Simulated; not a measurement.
## SrCl2O4: geometry relaxation (part 1 of 3)

SrCl2O4 (14 atoms in the cell), computed with DFT, PBE, plane-wave PAW, default files, scalar-relativistic, no spin polarisation.

The structure derives from an entry of the Crystallography Open Database. It belongs to a series of runs on one base structure; here: ions relaxed at fixed cell. Figures and captions count atoms from 1; the log counts them from 0 in places.

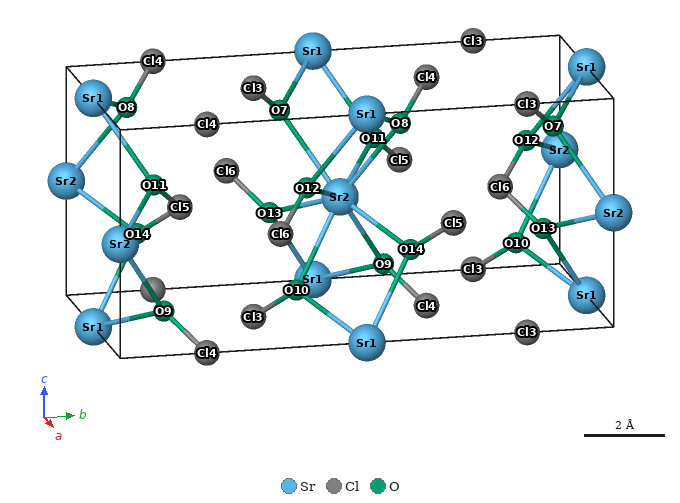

*The structure as given in the input (ball-and-stick view of the cell 2 times as large as that of the calculation, set on its symmetry axes, seen slightly off an axis; atoms are numbered from 1 in the order of the input).*

Results in brief

| quantity | value |
| --- | --- |
| outcome | converged |
| space group (tolerance 0.01 Å) | Ccce (68) |
| electrons treated | 96 |
| free energy | −15937.7260 eV |
| Fermi energy | 6.436 eV |
| gap on the k-point mesh | 2.30 eV |
| pressure | 1.76 GPa |
| final volume | 227.95 Å³ |
| field gradient V_zz (10²¹ V/m²) | Sr 3.69, Sr 3.69, Cl −54.71, Cl −54.71, Cl −54.71, Cl −54.71, O 22.95, O 22.95 (the first 8 of 14 sites) |
| largest force (length of the vector) at the end | 0.001 eV/Å |
| final cell | a = 7.042 Å, b = 7.042 Å, c = 5.979 Å, α = 90.00°, β = 90.00°, γ = 129.75° |
| hardware | 1 thread of Arm Neoverse V2, 24 GiB of memory available, shared host |
| wall time | 2.8 min |
| peak memory | 0.75 GiB |

Remarks

The program warns: the field gradients leave out spin–orbit coupling; the SCF threshold is looser than advised for the printed stress.

Input
```yaml
crystal:
  lattice:
    - [2.98995, -6.37595, 0.0]
    - [2.98995, 6.37595, 0.0]
    - [0.0, 0.0, 5.9787]
  atoms:
    - { symbol: Sr, position: [0.5, 0.5, 0.0] }
    - { symbol: Sr, position: [0.0, 0.0, 0.5] }
    - { symbol: Cl, position: [0.1754, 0.8246, 0.0] }
    - { symbol: Cl, position: [0.8246, 0.1754, 0.0] }
    - { symbol: Cl, position: [0.3246, 0.6754, 0.5] }
    - { symbol: Cl, position: [0.6754, 0.3246, 0.5] }
    - { symbol: O, position: [0.9496, 0.739, 0.8505] }
    - { symbol: O, position: [0.0504, 0.261, 0.8505] }
    - { symbol: O, position: [0.739, 0.9496, 0.1495] }
    - { symbol: O, position: [0.261, 0.0504, 0.1495] }
    - { symbol: O, position: [0.5504, 0.761, 0.6495] }
    - { symbol: O, position: [0.4496, 0.239, 0.6495] }
    - { symbol: O, position: [0.761, 0.5504, 0.3505] }
    - { symbol: O, position: [0.239, 0.4496, 0.3505] }
kpoints:
  mp_grid: { grid: [6, 6, 5] }
scf:
  occupations: { method: fermi_dirac, width: 0.05 }
hamiltonian:
  xc: pbe
  pseudopotentials: { kind: paw }
output:
  forces: true
  stress: true
  populations: true
  efg:
    quadrupole_moments_barn: { Sr: 0.305, Cl: -0.08112, O: -0.02558 }
    contact_densities: true
  write_density: true
  write_potential: true
  elf: true
  volumetric_format: npy
relax:
  f_tol: 0.02
  max_steps: 60
```

Command:
```bash
dft run input.yaml --threads 1 --pin off --max-ram 3072MiB --backend cpu --events-out ev --progress --plain --runs-dir out
```

The program's output
```
Warning: output.stress: scf.convergence.dr2_threshold = 1e-7 eV (the SCF's general default) is looser than the 1.4e-9 eV advised for a printed stress (1e-10 eV for each atom of the cell: 14). What an SCF threshold leaves in a stress goes as its square root, and in the free energy as the threshold itself, and one threshold admits the most on a small cell: of the crystals measured, under no hybrid functional and no lock of the moments, on runs that ended without the residual-converged pass, on stresses that held no estimate of that error, the worst erred by over 100 MPa in a component at 1e-7 eV an atom and by under 5 at 1e-10. Every solve of this run answers to scf.convergence.dr2_threshold, and the tensor of one is reported: a single SCF on the reported geometry and on this run's grids (its basis.xc_grid and basis.ecutrho_ratio typed), with scf.convergence.dr2_threshold at 1.4e-9 eV or tighter, prints it and tightens no other solve. Else set scf.convergence.dr2_threshold to 1.4e-9 eV or tighter. The threshold is an SCF's pass mark: one that does not reach it within its budget of iterations ends unconverged, or closes short of it on a stop that the run arms, and scf.convergence.dr2_threshold's page says what that costs each kind of run
Sr: output.efg is read without spin–orbit coupling, which moves field gradients at and beside such atoms by some per cent and up to a factor of two; PAW files take it under magnetization.noncollinear and magnetization.spin_orbit
Engine: dft, aarch64-unknown-linux-gnu
Pseudopotentials: kind: paw
Pseudopotential: Sr, paw, valence charge 10, recommended cutoff 420 eV (normal), Sr.paw
Pseudopotential: Cl, paw, valence charge 7, recommended cutoff 420 eV (normal), Cl.paw
Pseudopotential: O, paw, valence charge 6, recommended cutoff 420 eV (normal), O.paw
Functional definition: PBE
  parameter kappa = 0.804
  parameter beta = 0.06672455060314922
  exchange = pbe_x(kappa = kappa, mu = beta*pi^2/3)
  correlation = pbe_c(beta = beta)
Crystal: 14 atoms, lattice volume = 227.953 Å³
Basis set: ecut = 420 eV, 4451 PW (Γ), exchange–correlation on 96×96×80 points (8 copies of the dense FFT grid, shifted against one another)
Bands: 62, of which v1, the nominal top of the filled ones, is band 48 counted from 1 (47 counted from 0)
Symmetry: 8 space group operations
Space group: Ccce (ITA 68), of the structure as read, at distance tolerance 6.1e-5 Å
k-points: 39 of 180
Non-local potential: Sr, projectors of the file, l = 0: 3, l = 1: 2, l = 2: 2
Non-local potential: Cl, projectors of the file, l = 0: 2, l = 1: 2, l = 2: 2
Non-local potential: O, projectors of the file, l = 0: 2, l = 1: 2, l = 2: 1
PAW form: soft (Blöchl's): semilocal exchange-correlation on the pseudo side does not see the compensation charge
PAW one-centre angular grid: Sr, 110 points (default); XC on 64 Gauss nodes
PAW one-centre angular grid: Cl, 110 points (default); XC on 64 Gauss nodes
PAW one-centre angular grid: O, 110 points (default); XC on 64 Gauss nodes
Initial density: superposition of atomic densities (neutral atoms: chi_scale 0, normalization atom), corrected by the library's trained network
Initial wavefunctions: pseudopotential atomic-orbital guess
Functional: x = pbe(κ = 0.804, μ = 0.2195149727645171), c = pbe(β = 0.06672455060314922)
SCF iter   1: F=—  HF=-15937.658986 eV  |F-HF|=—  |Δ(HF+E_count)|=         —  Δρ=1.85e-3  dr2=2.16e-3  ethr=1.77e-3  ⟨swp⟩=9.4  Hψ=13009  notcnv=0  defer=20
preconditioner: auto → Resta (q_TF=auto, 2.362 Å⁻¹)  ε∞=3.7  [insulator: Δε(μ)=2.388 eV  Ē_g=14.486 eV  σ=0.050 eV  W_gap=1.00  n_scr=54 (ndim 8)  ℏωp=23.6 eV  f_vac=0.041  D(μ)=0.00/eV (n_scr^D=0)  ε∞_Penn≈3.7]
SCF iter   2: F=—  HF=-15937.666076 eV  |F-HF|=—  |Δ(HF+E_count)|=   7.09e-3  Δρ=1.02e-3  dr2=5.67e-4  ethr=2.25e-6  ⟨swp⟩=3.1  Hψ=5328  notcnv=0  defer=69
SCF iter   3: F=—  HF=-15937.668239 eV  |F-HF|=—  |Δ(HF+E_count)|=   2.16e-3  Δρ=3.75e-4  dr2=1.01e-4  ethr=5.91e-7  ⟨swp⟩=2.0  Hψ=3285  notcnv=0  defer=69
SCF iter   4: F=—  HF=-15937.668583 eV  |F-HF|=—  |Δ(HF+E_count)|=   3.44e-4  Δρ=9.60e-5  dr2=2.56e-5  ethr=1.05e-7  ⟨swp⟩=2.0  Hψ=3981  notcnv=0  defer=69
iter 5 did not close the SCF: its close was put off for the readings that it lacked (scf_convergence_deferred on its scf_iter line)
SCF iter   5: F=-15937.668581 eV  HF=-15937.668581 eV  |F-HF|=2.25e-7  |Δ(HF+E_count)|=   2.56e-6  Δρ=4.11e-5  dr2=3.52e-6  ethr=2.66e-8  ⟨swp⟩=2.0  Hψ=3273  notcnv=0  defer=69
SCF iter   6: F=-15937.668582 eV  HF=-15937.668582 eV  |F-HF|=4.29e-8  |Δ(HF+E_count)|=   1.43e-6  Δρ=6.17e-6  dr2=1.36e-7  ethr=3.66e-9  ⟨swp⟩=8.0  Hψ=18357  notcnv=0
SCF 1 converged in 6 iterations: F = -15937.668582 eV  dr2 = 1.36e-7
  greatest PAW one-centre occupation: 0.987 electrons in one spin orbital (limit 2), on the Sr atom at site 1 (counted from 0), in its partial waves of l = 0
relax step   1: F+E_penalty+E_count = -15937.66858232 eV  Δ(F+E_penalty+E_count) = +0.000e0 eV  max|allowed force component| = 3.976e-1 eV/Å  Δτ_max = 0.0000 Å  (6 SCF iters, dr2 threshold 1.00e-5 eV, accepted)
Initial density: handed on by an earlier stage of this run
Initial wavefunctions: those handed on with the density
iter 1 solved again at ethr=7.82e-4 eV; its pass at ethr=3.10e-3 eV (dr2=7.51e-1 eV) is discarded
SCF iter   1: F=—  HF=-15937.688552 eV  |F-HF|=—  |Δ(HF+E_count)|=         —  Δρ=3.42e-2  dr2=7.14e-1  ethr=7.82e-4  ⟨swp⟩=1.0  Hψ=10351  notcnv=0  defer=207
preconditioner: auto → Resta (q_TF=auto, 2.362 Å⁻¹)  ε∞=3.7  [insulator: Δε(μ)=2.534 eV  Ē_g=14.454 eV  σ=0.050 eV  W_gap=1.00  n_scr=54 (ndim 8)  ℏωp=23.6 eV  f_vac=0.087  D(μ)=0.00/eV (n_scr^D=0)  ε∞_Penn≈3.7]
SCF iter   2: F=—  HF=-15937.604614 eV  |F-HF|=—  |Δ(HF+E_count)|=   8.39e-2  Δρ=1.69e-2  dr2=1.56e-1  ethr=7.43e-4  ⟨swp⟩=2.0  Hψ=3135  notcnv=0  defer=208
SCF iter   3: F=—  HF=-15937.612776 eV  |F-HF|=—  |Δ(HF+E_count)|=   8.16e-3  Δρ=5.61e-3  dr2=4.18e-2  ethr=1.62e-4  ⟨swp⟩=2.1  Hψ=3653  notcnv=0  defer=226
SCF iter   4: F=—  HF=-15937.607081 eV  |F-HF|=—  |Δ(HF+E_count)|=   5.69e-3  Δρ=1.05e-3  dr2=1.39e-3  ethr=4.35e-5  ⟨swp⟩=2.0  Hψ=3749  notcnv=0  defer=226
SCF iter   5: F=—  HF=-15937.607394 eV  |F-HF|=—  |Δ(HF+E_count)|=   3.13e-4  Δρ=1.95e-4  dr2=5.88e-5  ethr=1.45e-6  ⟨swp⟩=2.1  Hψ=4525  notcnv=0  defer=226
SCF iter   6: F=-15937.607453 eV  HF=-15937.607454 eV  |F-HF|=3.26e-7  |Δ(HF+E_count)|=   6.03e-5  Δρ=3.88e-5  dr2=3.04e-6  ethr=1.03e-8  ⟨swp⟩=11.0  Hψ=22130  notcnv=0
SCF 2 converged in 6 iterations: F = -15937.607453 eV  dr2 = 3.04e-6
relax step   2: F+E_penalty+E_count = -15937.60745349 eV  Δ(F+E_penalty+E_count) = +6.113e-2 eV  max|allowed force component| = 3.430e-1 eV/Å  Δτ_max = 0.1221 Å  (6 SCF iters, dr2 threshold 9.88e-6 eV, rejected (line search))
iter 1 solved again at ethr=2.65e-4 eV; its pass at ethr=3.10e-3 eV (dr2=2.54e-1 eV) is discarded
SCF iter   1: F=—  HF=-15937.745974 eV  |F-HF|=—  |Δ(HF+E_count)|=         —  Δρ=2.12e-2  dr2=2.59e-1  ethr=2.65e-4  ⟨swp⟩=1.1  Hψ=9243  notcnv=0  defer=230
preconditioner: auto → Resta (q_TF=auto, 2.362 Å⁻¹)  ε∞=3.7  [insulator: Δε(μ)=2.330 eV  Ē_g=14.410 eV  σ=0.050 eV  W_gap=1.00  n_scr=54 (ndim 8)  ℏωp=23.6 eV  f_vac=0.050  D(μ)=0.00/eV (n_scr^D=0)  ε∞_Penn≈3.7]
SCF iter   2: F=—  HF=-15937.721779 eV  |F-HF|=—  |Δ(HF+E_count)|=   2.42e-2  Δρ=1.08e-2  dr2=6.16e-2  ethr=2.65e-4  ⟨swp⟩=2.9  Hψ=4077  notcnv=0  defer=230
SCF iter   3: F=—  HF=-15937.725465 eV  |F-HF|=—  |Δ(HF+E_count)|=   3.69e-3  Δρ=3.21e-3  dr2=1.70e-2  ethr=6.41e-5  ⟨swp⟩=2.1  Hψ=3685  notcnv=0  defer=230
SCF iter   4: F=—  HF=-15937.722662 eV  |F-HF|=—  |Δ(HF+E_count)|=   2.80e-3  Δρ=5.82e-4  dr2=5.08e-4  ethr=1.77e-5  ⟨swp⟩=2.0  Hψ=3304  notcnv=0  defer=230
SCF iter   5: F=—  HF=-15937.722888 eV  |F-HF|=—  |Δ(HF+E_count)|=   2.26e-4  Δρ=1.11e-4  dr2=2.01e-5  ethr=5.29e-7  ⟨swp⟩=2.2  Hψ=3775  notcnv=0  defer=230
SCF iter   6: F=—  HF=-15937.722694 eV  |F-HF|=—  |Δ(HF+E_count)|=   1.94e-4  Δρ=2.00e-5  dr2=8.86e-7  ethr=2.10e-8  ⟨swp⟩=2.0  Hψ=3553  notcnv=0  defer=230
SCF iter   7: F=-15937.722695 eV  HF=-15937.722695 eV  |F-HF|=7.18e-8  |Δ(HF+E_count)|=   6.42e-7  Δρ=5.38e-6  dr2=5.97e-8  ethr=1.04e-10  ⟨swp⟩=9.9  Hψ=17207  notcnv=0
SCF 3 converged in 7 iterations: F = -15937.722695 eV  dr2 = 5.97e-8
relax step   3: F+E_penalty+E_count = -15937.72269506 eV  Δ(F+E_penalty+E_count) = -5.411e-2 eV  max|allowed force component| = 6.358e-2 eV/Å  Δτ_max = 0.0460 Å  (7 SCF iters, accepted)
SCF iter   1: F=—  HF=-15937.725148 eV  |F-HF|=—  |Δ(HF+E_count)|=         —  Δρ=1.37e-3  dr2=7.82e-4  ethr=1.66e-5  ⟨swp⟩=2.0  Hψ=5230  notcnv=0  defer=230
preconditioner: auto → Resta (q_TF=auto, 2.362 Å⁻¹)  ε∞=3.7  [insulator: Δε(μ)=2.321 eV  Ē_g=14.369 eV  σ=0.050 eV  W_gap=1.00  n_scr=54 (ndim 8)  ℏωp=23.6 eV  f_vac=0.049  D(μ)=0.00/eV (n_scr^D=0)  ε∞_Penn≈3.7]
SCF iter   2: F=—  HF=-15937.725248 eV  |F-HF|=—  |Δ(HF+E_count)|=   1.00e-4  Δρ=7.16e-4  dr2=2.32e-4  ethr=8.15e-7  ⟨swp⟩=1.0  Hψ=2808  notcnv=0  defer=230
SCF iter   3: F=—  HF=-15937.725289 eV  |F-HF|=—  |Δ(HF+E_count)|=   4.12e-5  Δρ=4.47e-5  dr2=2.86e-6  ethr=2.41e-7  ⟨swp⟩=2.6  Hψ=3722  notcnv=0  defer=230
SCF iter   4: F=—  HF=-15937.725077 eV  |F-HF|=—  |Δ(HF+E_count)|=   2.12e-4  Δρ=2.27e-5  dr2=1.01e-6  ethr=2.98e-9  ⟨swp⟩=2.0  Hψ=3828  notcnv=0  defer=230
SCF iter   5: F=—  HF=-15937.725078 eV  |F-HF|=—  |Δ(HF+E_count)|=   1.53e-7  Δρ=8.01e-6  dr2=1.51e-7  ethr=1.05e-9  ⟨swp⟩=2.0  Hψ=3307  notcnv=0  defer=230
SCF iter   6: F=-15937.725078 eV  HF=-15937.725078 eV  |F-HF|=6.05e-9  |Δ(HF+E_count)|=   5.32e-8  Δρ=3.11e-6  dr2=2.16e-8  ethr=1.04e-10  ⟨swp⟩=8.0  Hψ=14948  notcnv=0
SCF 4 converged in 6 iterations: F = -15937.725078 eV  dr2 = 2.16e-8
relax step   4: F+E_penalty+E_count = -15937.72507771 eV  Δ(F+E_penalty+E_count) = -2.383e-3 eV  max|allowed force component| = 6.411e-2 eV/Å  Δτ_max = 0.0074 Å  (6 SCF iters, accepted)
SCF iter   1: F=—  HF=-15937.725518 eV  |F-HF|=—  |Δ(HF+E_count)|=         —  Δρ=2.96e-3  dr2=8.35e-3  ethr=1.52e-5  ⟨swp⟩=3.0  Hψ=5932  notcnv=0  defer=230
preconditioner: auto → Resta (q_TF=auto, 2.362 Å⁻¹)  ε∞=3.7  [insulator: Δε(μ)=2.279 eV  Ē_g=14.390 eV  σ=0.050 eV  W_gap=1.00  n_scr=54 (ndim 8)  ℏωp=23.6 eV  f_vac=0.051  D(μ)=0.00/eV (n_scr^D=0)  ε∞_Penn≈3.7]
SCF iter   2: F=—  HF=-15937.723842 eV  |F-HF|=—  |Δ(HF+E_count)|=   1.68e-3  Δρ=1.52e-3  dr2=1.76e-3  ethr=8.70e-6  ⟨swp⟩=2.1  Hψ=4428  notcnv=0  defer=230
SCF iter   3: F=—  HF=-15937.723563 eV  |F-HF|=—  |Δ(HF+E_count)|=   2.79e-4  Δρ=5.17e-4  dr2=4.72e-4  ethr=1.84e-6  ⟨swp⟩=2.5  Hψ=3417  notcnv=0  defer=230
SCF iter   4: F=—  HF=-15937.723468 eV  |F-HF|=—  |Δ(HF+E_count)|=   9.46e-5  Δρ=9.37e-5  dr2=1.56e-5  ethr=4.92e-7  ⟨swp⟩=2.0  Hψ=3272  notcnv=0  defer=230
SCF iter   5: F=—  HF=-15937.723259 eV  |F-HF|=—  |Δ(HF+E_count)|=   2.09e-4  Δρ=1.77e-5  dr2=6.74e-7  ethr=1.63e-8  ⟨swp⟩=2.6  Hψ=4163  notcnv=0  defer=230
SCF iter   6: F=-15937.723260 eV  HF=-15937.723260 eV  |F-HF|=2.51e-8  |Δ(HF+E_count)|=   6.64e-7  Δρ=2.99e-6  dr2=1.76e-8  ethr=1.04e-10  ⟨swp⟩=9.6  Hψ=16346  notcnv=0
SCF 5 converged in 6 iterations: F = -15937.723260 eV  dr2 = 1.76e-8
relax step   5: F+E_penalty+E_count = -15937.72325971 eV  Δ(F+E_penalty+E_count) = +1.818e-3 eV  max|allowed force component| = 1.720e-1 eV/Å  Δτ_max = 0.0112 Å  (6 SCF iters, rejected (line search))
```
